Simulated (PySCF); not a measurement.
```xyz
12

C    -0.9531   -0.9034   -0.3420
N    -0.0502    0.0659    0.2259
C     1.3466   -0.1549   -0.0523
C    -0.4841    1.3915    0.2473
F    -1.7505    1.5350    0.7112
F     0.3200    2.2084    0.9724
H    -0.9014   -0.9197   -1.4373
H    -0.6805   -1.8891    0.0349
H    -1.9722   -0.6757   -0.0387
H     1.5622   -0.1156   -1.1270
H     1.6203   -1.1408    0.3229
H     1.9442    0.5976    0.4566
```

Geometry: GFN2-xTB.

Theory: UKS B3LYP, pcH-1 on C F H N, non-relativistic, mean-field spin-orbit, GIAO (PySCF 2.14.0, density-fitted response routines).

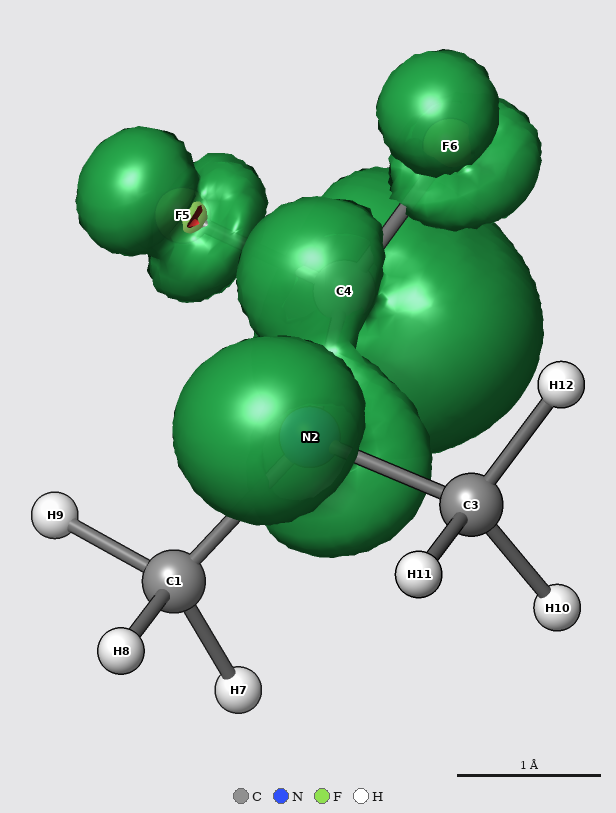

C₃H₆F₂N (doublet). Isosurfaces of the spin density (α minus β) at +0.02 (green) and −0.02 e/Å³ (red), seen at a tilt.

### Which atoms carry the spin?

The unpaired spin (1 electron) lies mostly on C4 (about 0.6), N2 (about 0.2), F6 (about 0.1) and F5 (about 0.1), in electrons by Hirshfeld's partition.

Run time: the PySCF run behind this (12 atoms in its input) took 45 s (wall time) on one thread of AMD EPYC, with a peak memory of 0.75 GiB. The host was shared, so the time is rough.
